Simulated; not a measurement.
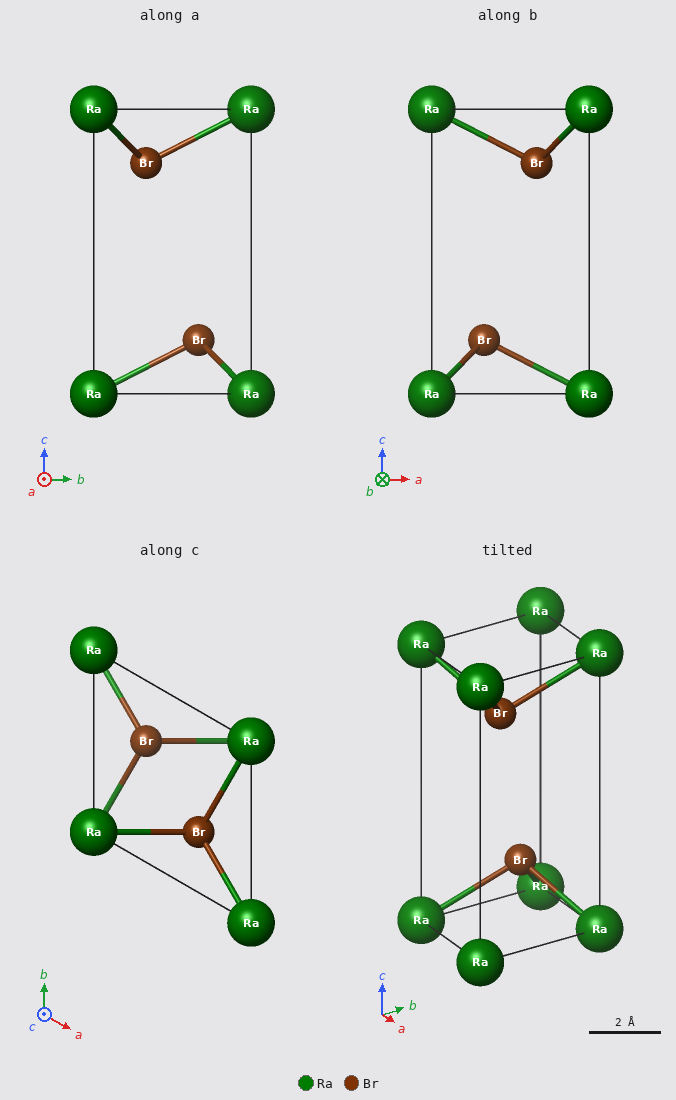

Drawn in the ball-and-stick manner and seen along the a axis, along the b axis, along the c axis and slightly off an axis. The frame is the conventional unit cell; atoms at its boundary are shown with their periodic copies.

Lattice parameters: a = 5.1476 Å, b = 5.1476 Å, c = 8.0595 Å, α = 90.000°, β = 90.000°, γ = 120.000°.

### Write down what is shown as a CIF in P1 with every atom of the cell, with free fractional coordinates to two decimals.

```cif
data_structure
_symmetry_space_group_name_H-M 'P 1'
_symmetry_Int_Tables_number 1
_cell_length_a 5.1476
_cell_length_b 5.1476
_cell_length_c 8.0595
_cell_angle_alpha 90.000
_cell_angle_beta 90.000
_cell_angle_gamma 120.000
_cell_volume 184.94
loop_
_atom_site_label
_atom_site_type_symbol
_atom_site_fract_x
_atom_site_fract_y
_atom_site_fract_z
_atom_site_occupancy
Ra1 Ra 0.00 0.00 0.00 1
Br1 Br 0.3333 0.6667 0.19 1
Br2 Br 0.6667 0.3333 0.81 1
```

Its origin is a structure type filled with these elements by a generator (whether the compound takes this form wasn't checked). It was relaxed at fixed volume with DFT PBE, spin-orbit coupling, plane waves, PAW.

Cost: the PBE fixed-volume relaxation with spin-orbit coupling behind this (3 atoms in its input) took 1.7 min (wall time) on 4 threads (processor not recorded). The program was a development build.
